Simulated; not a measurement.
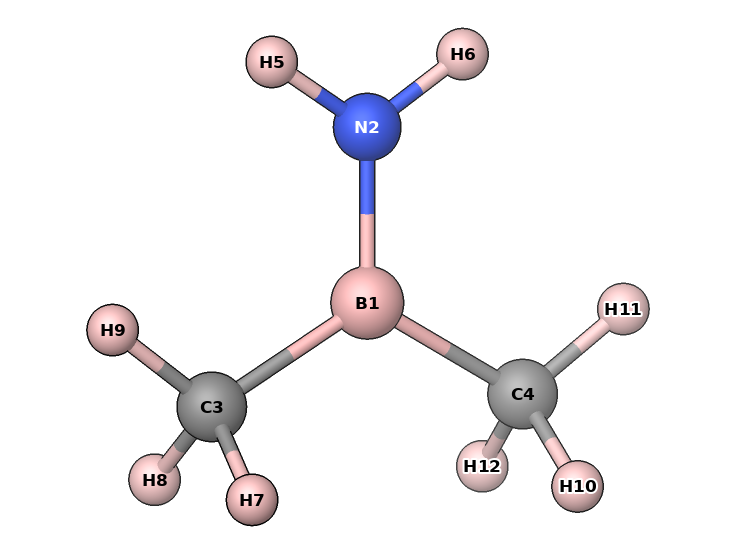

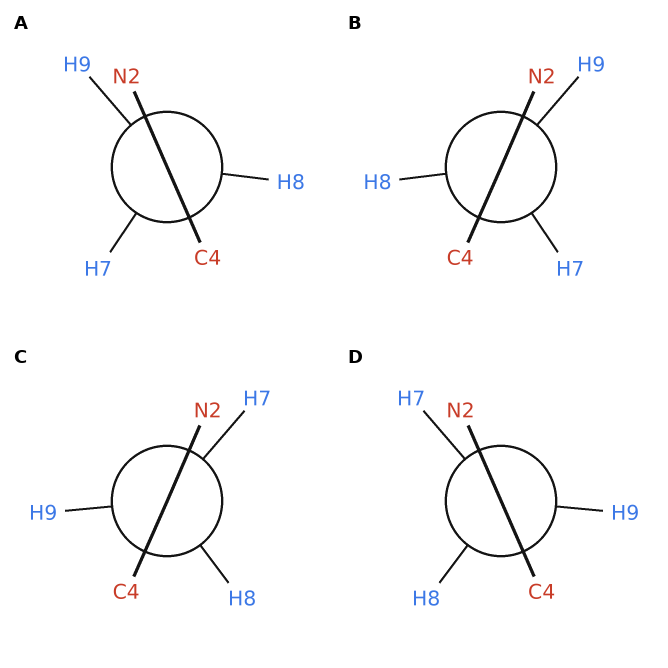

Atoms fade into the background with distance from the viewer. Bonds that would overlap in a projection are set slightly apart. Computed geometry: PBE0-D4/def2-TZVP optimisation.

Which Newman projection shows the view along B1–C3, with B1 in front?

Answer. A. The torsion angle N2–B1–C3–H7 is −123°, anticlinal.

Time and hardware: the PBE0-D4/def2-TZVP relaxation behind this (12 atoms in its input) took 20 s on 4 threads of Intel Xeon at 2.5 GHz. The host was shared with other jobs. The program was a development build.
